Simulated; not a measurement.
Geometry relaxation, with input and output: C₂H₈AlF (part 2 of 2)

The same run, continued: C₂H₈AlF; RKS PBE0/6-31G*. The input holds or restrains some coordinates. It belongs to a series of runs on one base structure; here: pulled along the bonds that form and break, towards end A.

Geometry of the input (Å):
```
Al 0.0000  0.0000  0.0000
F  0.0000  0.0000  2.0400
C  1.7060  0.0000  -0.9850
H  2.0356  -1.0462  -1.1552
H  1.5695  0.5080  -1.9624
H  2.4756  0.5381  -0.3932
C  -1.7060  0.0000  -0.9850
H  -2.2662  -0.9305  -0.7558
H  -2.3102  0.8797  -0.6796
H  -1.5043  0.0508  -2.0753
H  0.0834  1.7631  0.5865
H  0.0624  1.3199  1.5347
```

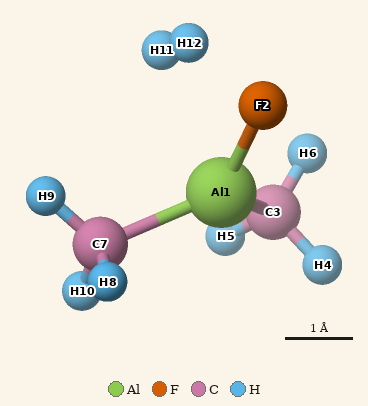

Fig. 1: The geometry at step 3 of the log (ball-and-stick view, seen at a tilt; atoms are numbered from 1 in the order of the input).

Output, continued
```
relax step   5: F+E_penalty+E_count = -11510.87382413 eV  Δ(F+E_penalty+E_count) = -2.240e-1 eV  max|allowed force component| = 4.687e-1 eV/Å  E_restraint = 0.08622538 eV  max|allowed force component, restraints' pulls added| = 1.280e0 eV/Å  Δτ_max = 0.1947 Å  (23 SCF iters, accepted)
  distance Al 0 - H 10 = 2.7549 Å
  distance H 11 - F 1 = 2.1396 Å
  distance Al 0 - F 1 = 1.6857 Å
  distance H 11 - H 10 = 0.7329 Å
these checks for a lower state are left out or cut short: starts, cluster_reference, orbital_swaps, neighbouring_geometries, increment
911 factors; integrals over basis functions are off by at most 8.3e-4 eV
mean field -11510.89816417 eV, -423.0177051662 hartree, gradient 5.0e-5 eV, S^2 0.000000; 0 other end points of the search recorded, 0 dependent functions left out
the calculation of the forces begins
reference -11510.89819609 eV, -423.0177063392 hartree; 21, 21 occupied and 59, 59 virtual orbitals, 911 factors
relax step   6: F+E_penalty+E_count = -11510.89816417 eV  Δ(F+E_penalty+E_count) = -2.434e-2 eV  max|allowed force component| = 6.999e-1 eV/Å  E_restraint = 0.09091379 eV  max|allowed force component, restraints' pulls added| = 1.351e0 eV/Å  Δτ_max = 0.1723 Å  (23 SCF iters, accepted)
  distance Al 0 - H 10 = 2.7791 Å
  distance H 11 - F 1 = 2.1519 Å
  distance Al 0 - F 1 = 1.6734 Å
  distance H 11 - H 10 = 0.7264 Å
these checks for a lower state are left out or cut short: starts, cluster_reference, orbital_swaps, neighbouring_geometries, increment
911 factors; integrals over basis functions are off by at most 8.3e-4 eV
mean field -11510.87956139 eV, -423.0170215266 hartree, gradient 4.8e-5 eV, S^2 0.000000; 0 other end points of the search recorded, 0 dependent functions left out
the calculation of the forces begins
reference -11510.87959346 eV, -423.0170227052 hartree; 21, 21 occupied and 59, 59 virtual orbitals, 911 factors
relax step   7: F+E_penalty+E_count = -11510.87956139 eV  Δ(F+E_penalty+E_count) = +1.860e-2 eV  max|allowed force component| = 1.362e0 eV/Å  E_restraint = 0.03721618 eV  max|allowed force component, restraints' pulls added| = 1.034e-1 eV/Å  Δτ_max = 0.0855 Å  (24 SCF iters, accepted)
  distance Al 0 - H 10 = 2.7626 Å
  distance H 11 - F 1 = 2.1261 Å
  distance Al 0 - F 1 = 1.6816 Å
  distance H 11 - H 10 = 0.7086 Å
911 factors; integrals over basis functions are off by at most 8.3e-4 eV
mean field evaluation 64: about -11510.8796 eV, gradient 2.7e-4 eV
mean field -11510.87956139 eV, -423.0170215266 hartree, gradient 4.8e-5 eV, S^2 0.000000; 1 other end points of the search recorded, 0 dependent functions left out
the calculation of the forces begins
reference -11510.87959346 eV, -423.0170227052 hartree; 21, 21 occupied and 59, 59 virtual orbitals, 911 factors
Total energy: -11510.87959346 eV, -423.0170227052 hartree
Atom 0 at     0.007452    -0.158073    -0.086916 Å, force    -0.020081    -0.074361     0.193819 eV/Å
Atom 1 at    -0.005518    -0.346903     1.583994 Å, force     0.014862    -0.182620    -0.215409 eV/Å
Atom 2 at     1.748421    -0.084684    -0.969534 Å, force     0.046529     0.028280    -0.041138 eV/Å
Atom 3 at     2.156627    -1.086039    -1.160579 Å, force    -0.048654    -0.017525     0.023309 eV/Å
Atom 4 at     1.684164     0.420170    -1.941863 Å, force     0.000955    -0.007617     0.020773 eV/Å
Atom 5 at     2.494751     0.444557    -0.365767 Å, force    -0.015551     0.009771     0.018421 eV/Å
Atom 6 at    -1.735599    -0.077864    -0.964008 Å, force    -0.066515     0.005783    -0.050132 eV/Å
Atom 7 at    -2.366385    -0.943678    -0.725793 Å, force     0.056138    -0.018907     0.024430 eV/Å
Atom 8 at    -2.299339     0.805268    -0.636711 Å, force     0.020352     0.021368     0.008300 eV/Å
Atom 9 at    -1.649688    -0.024130    -2.055944 Å, force     0.006800     0.001753     0.016909 eV/Å
Atom 10 at     0.063893     2.360238     1.047501 Å, force     0.038062     1.361547    -0.884745 eV/Å
Atom 11 at     0.047021     1.774038     1.445321 Å, force    -0.032895    -1.127470     0.885462 eV/Å
Dipole moment:     0.004760     0.052904    -0.365980 e Å
```

Trajectory as extended XYZ (Å, eV, eV/Å), 7 frames, from step=1 to step=7
```
12
Properties=species:S:1:pos:R:3:forces:R:3 step=1 energy=-11509.08811
Al    0.0000    0.0000    0.0000    0.0652   1.1659   1.6795
F     0.0000    0.0000    2.0400    0.0044  -0.1196  -2.3231
C     1.7060    0.0000   -0.9850    0.0993  -0.4461   0.5343
H     2.0356   -1.0462   -1.1552    0.1569   0.5247  -0.1172
H     1.5695    0.5080   -1.9624    0.0381  -0.2654   0.4334
H     2.4756    0.5381   -0.3932   -0.1969  -0.3272  -0.3958
C    -1.7060    0.0000   -0.9850   -0.0627  -0.3861   0.4497
H    -2.2662   -0.9305   -0.7558   -0.0670   0.4844  -0.3018
H    -2.3102    0.8797   -0.6796    0.1541  -0.4819  -0.1754
H    -1.5043    0.0508   -2.0753   -0.1324  -0.0648   0.4997
H     0.0834    1.7631    0.5865   -0.0483  -0.2730   2.1140
H     0.0624    1.3199    1.5347   -0.0107   0.1890  -2.3973
12
Properties=species:S:1:pos:R:3:forces:R:3 step=2 energy=-11509.75804
Al   -0.0055   -0.1516    0.0302    0.1358   1.5411   2.3009
F    -0.0051   -0.1097    1.9833   -0.0372  -0.9677  -3.0787
C     1.7031   -0.0062   -0.9785   -0.1736  -0.2844   0.4975
H     2.0394   -1.0426   -1.1574    0.3056   0.3257  -0.1597
H     1.5687    0.5048   -1.9565   -0.0710  -0.3178   0.5047
H     2.4737    0.5349   -0.3960   -0.1960  -0.3308  -0.2538
C    -1.7044   -0.0058   -0.9797    0.1627  -0.3345   0.3880
H    -2.2696   -0.9274   -0.7593   -0.2762   0.3046  -0.2846
H    -2.3078    0.8750   -0.6802    0.2227  -0.4545  -0.0508
H    -1.5051    0.0499   -2.0698   -0.0737  -0.0919   0.5001
H     0.0901    1.9123    0.7117   -0.0417  -0.6144   1.5008
H     0.0683    1.4494    1.4219    0.0426   1.2246  -1.8644
12
Properties=species:S:1:pos:R:3:forces:R:3 step=3 energy=-11510.22349
Al   -0.0104   -0.2993    0.0753    0.1781   2.0280   1.3016
F    -0.0116   -0.2583    1.8878   -0.0270  -0.8284  -2.6489
C     1.6951   -0.0125   -0.9678   -0.3498  -0.4515   0.5204
H     2.0467   -1.0380   -1.1608    0.4312   0.2008  -0.2059
H     1.5647    0.4988   -1.9460   -0.2300  -0.3163   0.5433
H     2.4701    0.5290   -0.3980   -0.1769  -0.2896  -0.0969
C    -1.6974   -0.0132   -0.9708    0.2947  -0.4937   0.4292
H    -2.2775   -0.9236   -0.7648   -0.4593   0.1666  -0.3019
H    -2.3020    0.8671   -0.6787    0.2964  -0.3891   0.0854
H    -1.5047    0.0480   -2.0604    0.0338  -0.1181   0.4794
H     0.0962    2.0510    0.7938    0.0577   1.3320  -1.4913
H     0.0767    1.6338    1.3601   -0.0487  -0.8408   1.3854
12
Properties=species:S:1:pos:R:3:forces:R:3 step=4 energy=-11510.64981
Al   -0.0095   -0.3297    0.0594    0.1326   1.5558  -0.4381
F    -0.0144   -0.3585    1.7478   -0.0124  -0.5272  -0.5099
C     1.6937   -0.0433   -0.9495   -0.3132  -0.3600   0.2774
H     2.0873   -1.0434   -1.1760    0.3161   0.0917  -0.1380
H     1.5395    0.4771   -1.9134   -0.1594  -0.2155   0.3376
H     2.4623    0.5102   -0.3921   -0.0993  -0.1797   0.0291
C    -1.6977   -0.0451   -0.9547    0.2358  -0.3968   0.2587
H    -2.3227   -0.9294   -0.7829   -0.3288   0.0784  -0.1944
H    -2.2802    0.8446   -0.6630    0.2143  -0.2329   0.1265
H    -1.4965    0.0333   -2.0361    0.0086  -0.1048   0.2493
H     0.1035    2.2310    0.8667    0.0619   1.3908  -1.3003
H     0.0805    1.7361    1.3637   -0.0561  -1.0998   1.3020
12
Properties=species:S:1:pos:R:3:forces:R:3 step=5 energy=-11510.87382
Al   -0.0050   -0.1869   -0.0071    0.0455  -0.1671   0.0255
F    -0.0081   -0.3736    1.6682   -0.0150  -0.1079  -0.3660
C     1.7276   -0.0857   -0.9489   -0.3099   0.0047   0.1126
H     2.1539   -1.0675   -1.1999   -0.0817   0.0677   0.0567
H     1.5542    0.4454   -1.8949    0.1339  -0.0184  -0.0006
H     2.4822    0.4652   -0.3763    0.0050  -0.0158  -0.0185
C    -1.7312   -0.0869   -0.9558    0.2730  -0.0122   0.1272
H    -2.3889   -0.9527   -0.8034    0.0848   0.0560   0.0446
H    -2.2872    0.8053   -0.6399   -0.0385  -0.0315  -0.0353
H    -1.5332    0.0015   -2.0316   -0.1011   0.0145   0.0062
H     0.1058    2.3763    0.9962    0.0176   0.4687  -0.3251
H     0.0759    1.7425    1.3631   -0.0135  -0.2587   0.3727
12
Properties=species:S:1:pos:R:3:forces:R:3 step=6 energy=-11510.89816
Al    0.0006   -0.1775   -0.0548    0.0166   0.0275  -0.0859
F    -0.0021   -0.3362    1.6111   -0.0123  -0.2295  -0.0297
C     1.7299   -0.0899   -0.9736   -0.1209   0.0148  -0.0244
H     2.1387   -1.0889   -1.1792   -0.0233   0.0357   0.0176
H     1.6110    0.4165   -1.9427    0.0639  -0.0523   0.0738
H     2.4833    0.4544   -0.3939    0.0136  -0.0049   0.0048
C    -1.7275   -0.0891   -0.9746    0.0917  -0.0547  -0.0065
H    -2.3693   -0.9543   -0.7613    0.0408   0.0500   0.0059
H    -2.2873    0.8052   -0.6728   -0.0176  -0.0090  -0.0037
H    -1.5802   -0.0394   -2.0623   -0.0579  -0.0011   0.0737
H     0.0858    2.3694    1.0538    0.0246   0.6999  -0.4863
H     0.0630    1.8127    1.5199   -0.0193  -0.4764   0.4605
12
Properties=species:S:1:pos:R:3:forces:R:3 step=7 energy=-11510.87956
Al    0.0075   -0.1581   -0.0869   -0.0201  -0.0744   0.1938
F    -0.0055   -0.3469    1.5840    0.0149  -0.1826  -0.2154
C     1.7484   -0.0847   -0.9695    0.0465   0.0283  -0.0411
H     2.1566   -1.0860   -1.1606   -0.0487  -0.0175   0.0233
H     1.6842    0.4202   -1.9419    0.0010  -0.0076   0.0208
H     2.4948    0.4446   -0.3658   -0.0156   0.0098   0.0184
C    -1.7356   -0.0779   -0.9640   -0.0665   0.0058  -0.0501
H    -2.3664   -0.9437   -0.7258    0.0561  -0.0189   0.0244
H    -2.2993    0.8053   -0.6367    0.0204   0.0214   0.0083
H    -1.6497   -0.0241   -2.0559    0.0068   0.0018   0.0169
H     0.0639    2.3602    1.0475    0.0381   1.3615  -0.8847
H     0.0470    1.7740    1.4453   -0.0329  -1.1275   0.8855
```

Summary

```tsv
quantity	value
outcome	converged under the restraints of the input
total energy	−11510.8796 eV
mean-field energy	−11510.8796 eV
largest force (length of the vector) at the end, held atoms and coordinates included	1.624 eV/Å
hardware	1 thread of Arm Neoverse V1, 24 GiB of memory available, shared host
wall time	28 s
peak memory	0.16 GiB
```
